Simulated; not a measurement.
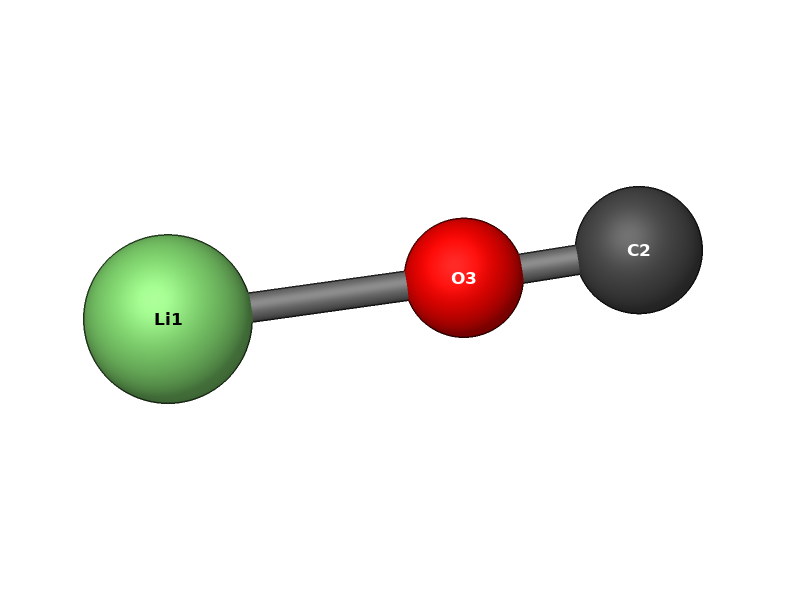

The questions are on Mulliken charges. State: charge +1, singlet. Computed geometry: PBE-D4/def2-SVP optimisation. No frequency run is at hand to confirm it as a minimum. Level of theory: RKS PBE-D4/def2-SVP.

Give the Mulliken charges atom by atom.

| atom | value (e) |
| --- | --- |
| Li1 | 0.90 |
| C2 | 0.22 |
| O3 | −0.12 |

Mulliken values depend strongly on the basis set and can even reverse the polarity of a bond.

The run behind this (3 atoms in its input) needed 1.9 s (wall time) on 2 threads (processor not recorded). The program was a development build.
